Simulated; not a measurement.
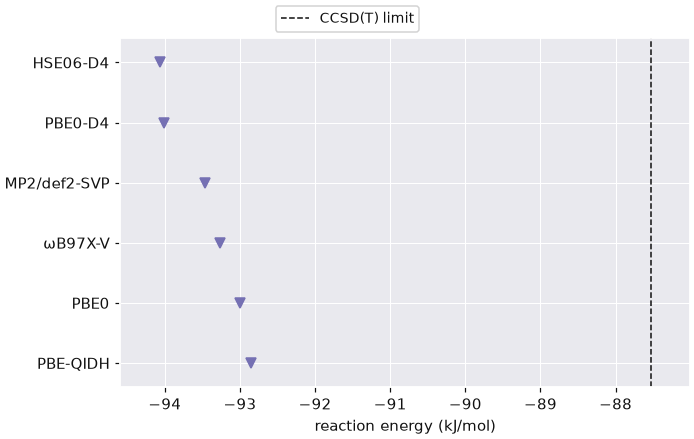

Electronic reaction energy of CH₇BSi₂ (CB1[SiH2][SiH2]1) + H₂S (S) → BSi₂H₅S (SB1[SiH2][SiH2]1) + CH₄ (C) (SMILES in brackets) at several levels (functionals in def2-TZVPP unless a basis is named), isolated molecules at PBE0-D4 triple-zeta geometries, minima by their frequencies, no zero-point or thermal terms. The line is frozen-core CCSD(T) at the basis limit (MP2 extrapolated from triple and quadruple zeta, plus CCSD(T) less MP2 in a smaller set). PBE-QIDH holds a correlation term that converges slowly with the basis, so part of the distance to the limit is basis error. No dispersion term is added to PBE0 and PBE-QIDH. The distance of MP2/def2-SVP to the limit includes basis error.

Question: Which level comes closest to the line (CCSD(T) limit), and which misses most?

Answer: Closest PBE-QIDH (−92.9 kJ/mol), against −87.5 kJ/mol; farthest HSE06-D4 (−94.1 kJ/mol).

Question: What range do the values span, the line included?

Answer: From −94.1 kJ/mol (HSE06-D4) to −87.5 kJ/mol (CCSD(T) limit).
